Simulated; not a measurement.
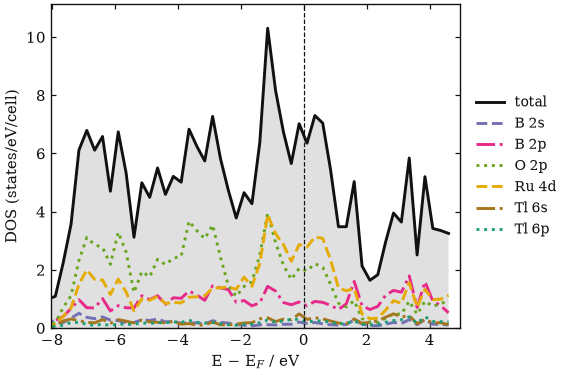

Source: calculation with the program.

Density of states. Energies are counted from the Fermi level. The partial curves are projected on Löwdin-orthogonalised atomic shells.

Input of the run:

```
crystal:
  lattice:
    - [3.958719, 0.053322, -0.005059]
    - [-0.042293, -3.122122, 0.079017]
    - [-0.013675, -0.269287, 11.423119]
  atoms:
    - { symbol: Ru, position: [0.328449, 0.73864, 0.187784] }
    - { symbol: Ru, position: [0.813398, 0.247863, 0.410959] }
    - { symbol: O, position: [0.618897, 0.735487, 0.327127] }
    - { symbol: O, position: [0.484329, 0.2329, 0.098876] }
    - { symbol: O, position: [0.017656, 0.729216, 0.045878] }
    - { symbol: O, position: [0.133784, 0.243723, 0.267212] }
    - { symbol: B, position: [0.057926, 0.769276, 0.514225] }
    - { symbol: B, position: [0.055264, 0.253946, 0.753302] }
    - { symbol: B, position: [0.063492, 0.250219, 0.596271] }
    - { symbol: B, position: [0.053337, 0.739366, 0.830624] }
    - { symbol: Tl, position: [0.560289, 0.783222, 0.670402] }
    - { symbol: Tl, position: [0.563309, 0.236587, 0.912022] }
kpoints:
  mp_grid: { grid: [5, 6, 2], shift: [0.5, 0.0, 0.0] }
magnetization:
  spin_polarized: false
scf:
  occupations: { method: cold, width: 0.0888 }
  lower_state_search: "off"
  max_iter: 200
hamiltonian:
  pseudopotentials: { kind: paw }
  xc: r2scan
total_charge: 2
basis:
  ecutwfc: 500
  fft_grid_basis: typed
output:
  forces: true
  stress: true
  eigenvalues: true
  bader: true
  populations: true
  elf: true
  write_potential: true
  volumetric_format: npy
  dos:
    e_range: [-12, 8]
    de: 0.05
    projected: { site_lists: { B: [B], O: [O], Ru: [Ru], Tl: [Tl] } }
checkpoint:
  read: saved_state
```

Question: What is the density of states at the Fermi level?

Answer: It is a metal. The density of states at the Fermi level is about 6.7 per eV and cell (mean within 0.25 eV), or 0.56 per atom.

Question: What carries the states at the Fermi level?

Answer: By projected weight, the states within 0.3 eV of the Fermi level are Ru 4d (45 %), O 2p (30 %) and B 2p (15 %).

The atoms aren't at rest in this cell (largest force 2.9 eV/Å), so the relaxed material can differ. The cell carries a charge of +2 e on a uniform background. Spin-orbit coupling is left out, which matters for Tl.

The run behind this (12 atoms in its input) took 3.2 min on 2 threads (processor not recorded). The program was a development build.
